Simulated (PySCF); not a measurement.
**NMR shielding calculation, with input and output: C₄H₁₂BN₃**

- system: C₄H₁₂BN₃
- method: GIAO PBE0/pcSseg-1 NMR shielding, non-relativistic, gas phase (PySCF 2.14.0)

The geometry comes from this level: GFN2-xTB, NEB image 2 of 0 to 8. It belongs to a series of runs on one base structure; here: NEB image 2 of 0 to 8. Figures and captions count atoms from 1; the log counts them from 0 in places.

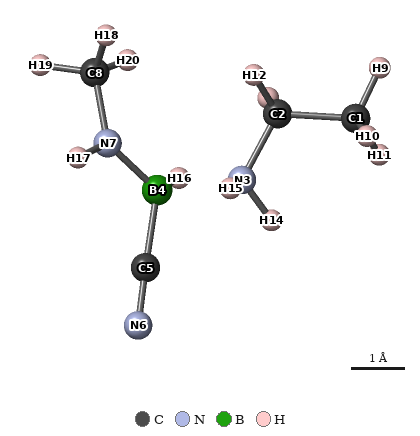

**Figure 1.** The input geometry (ball-and-stick view, seen at a tilt; atoms are numbered from 1 in the order of the input). Sticks are drawn by distance; a stretched bond gets none, so the picture shows separate pieces.

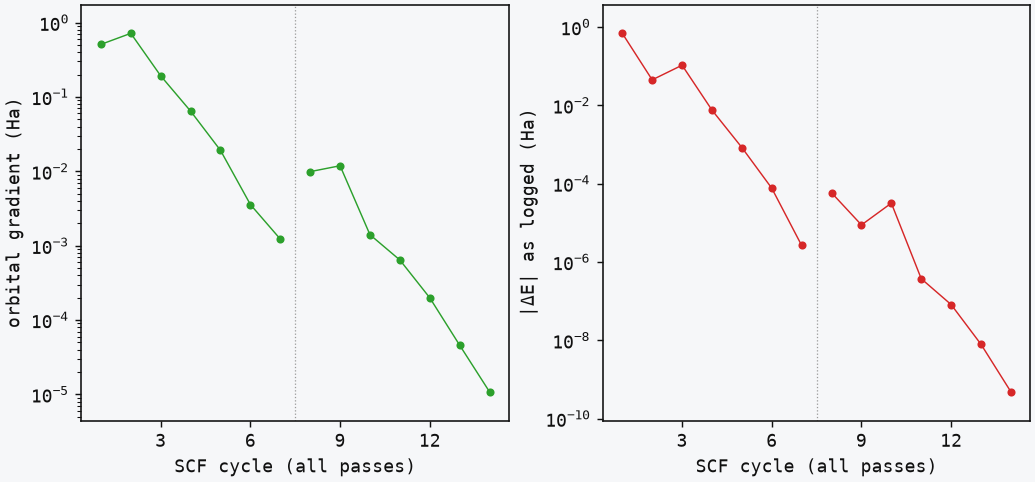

**Figure 2.** Convergence of the self-consistent field: orbital gradient and size of the energy change against the SCF cycle. The dotted line marks the change from a coarse to the final integration grid. The first 7 cycles use a coarse grid, the final grid takes over at cycle 8, and the field converges after 14 cycles in all.

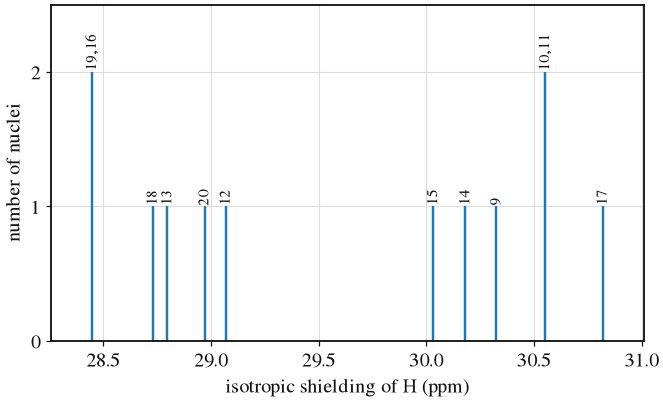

**Figure 3.** Isotropic shieldings of the hydrogen nuclei in this fixed geometry, labelled by atom number; shielding grows to the right, so chemical shift grows to the left. The least shielded is H19 (28.4 ppm), the most shielded H17 (30.8 ppm).

These pictures come from the run below.

**Input file**
```
{"job": {"kind": "nmr", "xc": "PBE0", "basis": "pcSseg-1", "pop": false}, "charge": 0, "multiplicity": 1}
C     -2.737500    -0.866400    -0.106300
C     -1.248500    -0.655500     0.141700
N     -0.755400     0.603200    -0.407500
B      1.112700     0.600800    -0.843000
C      1.114000     1.976900    -1.548400
N      1.090100     2.997800    -2.076000
N      1.840900     0.544800     0.376800
C      2.291200    -0.636000     1.065500
H     -3.062300    -1.802700     0.338700
H     -3.329100    -0.058100     0.319700
H     -2.932400    -0.912900    -1.176400
H     -1.026600    -0.675500     1.210200
H     -0.686100    -1.462800    -0.333600
H     -1.200200     0.809500    -1.296800
H     -0.916400     1.384200     0.219700
H      1.136800    -0.353000    -1.542400
H      2.064300     1.391800     0.876200
H      1.829400    -0.731400     2.057100
H      3.378900    -0.628000     1.204100
H      2.031000    -1.516000     0.480000
```

The first line tells a small driver script what to run in PySCF; the rest is the geometry in Å.

Launched with:
```bash
OMP_NUM_THREADS=1 python <driver script> task.json out
```

**Log**
```
coarse grid: 16056 points
cycle   1  E = -348.2163689685  dE =  6.877e-01  |g| = 5.097e-01  |ddm| = 3.746e+00
cycle   2  E = -348.1717709371  dE =  4.460e-02  |g| = 7.175e-01  |ddm| = 1.053e+00
cycle   3  E = -348.2772341582  dE = -1.055e-01  |g| = 1.924e-01  |ddm| = 5.645e-01
cycle   4  E = -348.2847652976  dE = -7.531e-03  |g| = 6.451e-02  |ddm| = 1.539e-01
cycle   5  E = -348.2855993224  dE = -8.340e-04  |g| = 1.913e-02  |ddm| = 5.116e-02
cycle   6  E = -348.2856755071  dE = -7.618e-05  |g| = 3.577e-03  |ddm| = 1.590e-02
cycle   7  E = -348.2856781363  dE = -2.629e-06  |g| = 1.228e-03  |ddm| = 3.647e-03
final grid: 153480 points
cycle   8  E = -348.3258842164  dE = -5.824e-05  |g| = 9.905e-03  |ddm| = 4.348e-02
cycle   9  E = -348.3258754293  dE =  8.787e-06  |g| = 1.189e-02  |ddm| = 1.856e-02
cycle  10  E = -348.3259071220  dE = -3.169e-05  |g| = 1.405e-03  |ddm| = 9.500e-03
cycle  11  E = -348.3259074938  dE = -3.719e-07  |g| = 6.421e-04  |ddm| = 1.153e-03
cycle  12  E = -348.3259075751  dE = -8.127e-08  |g| = 1.993e-04  |ddm| = 4.769e-04
cycle  13  E = -348.3259075830  dE = -7.841e-09  |g| = 4.590e-05  |ddm| = 1.426e-04
cycle  14  E = -348.3259075834  dE = -4.794e-10  |g| = 1.082e-05  |ddm| = 4.583e-05
converged SCF energy = -348.3259075834

GIAO shielding tensors (ppm)
atom      isotropic    diamagn.    paramagn.     s11        s22        s33       span
  0 C      166.289     246.620     -80.331    148.950    162.634    187.283     38.333
  1 C      146.703     246.606     -99.903    124.640    145.481    169.989     45.350
  2 N      174.147     323.949    -149.802    144.812    169.394    208.235     63.424
  3 B      103.323     190.243     -86.920     75.948    112.081    121.938     45.990
  4 C       53.004     263.042    -210.038    -68.028    -64.456    291.495    359.523
  5 N      -62.591     340.438    -403.029   -239.143   -225.325    276.695    515.838
  6 N      213.616     320.392    -106.776    186.121    211.368    243.357     57.236
  7 C      148.468     243.323     -94.854    127.342    132.213    185.849     58.506
  8 H       30.324      27.699       2.625     25.820     27.311     37.841     12.020
  9 H       30.538      29.068       1.470     26.656     28.633     36.325      9.669
 10 H       30.566      29.295       1.271     26.588     28.968     36.141      9.553
 11 H       29.070      32.998      -3.928     24.254     29.673     33.282      9.028
 12 H       28.799      32.853      -4.054     23.205     30.158     33.033      9.828
 13 H       30.182      35.815      -5.633     24.284     29.949     36.313     12.029
 14 H       30.033      36.050      -6.018     25.772     28.593     35.733      9.962
 15 H       28.457      31.335      -2.878     26.111     28.733     30.527      4.416
 16 H       30.819      32.561      -1.742     22.340     31.363     38.754     16.414
 17 H       28.730      29.954      -1.223     23.958     27.099     35.135     11.177
 18 H       28.441      26.407       2.034     23.091     26.362     35.869     12.778
 19 H       28.971      30.055      -1.084     25.597     28.067     33.248      7.652
```

**Results in brief**

- outcome: converged
- total energy: −348.325908 hartree
- HOMO: −6.33 eV
- LUMO: 0.57 eV
- dipole moment: 6.45 D
- isotropic shielding, C: 53.0 to 166.3 ppm
- isotropic shielding, N: −62.6 to 213.6 ppm
- isotropic shielding, B: 103.3 ppm
- isotropic shielding, H: 28.4 to 30.8 ppm
- hardware: 1 CPU thread, shared host
- wall time: 74 s
- peak memory: 0.88 GiB

Hardware: one thread of Intel Xeon at 2.5 GHz. The machine was shared with other jobs.
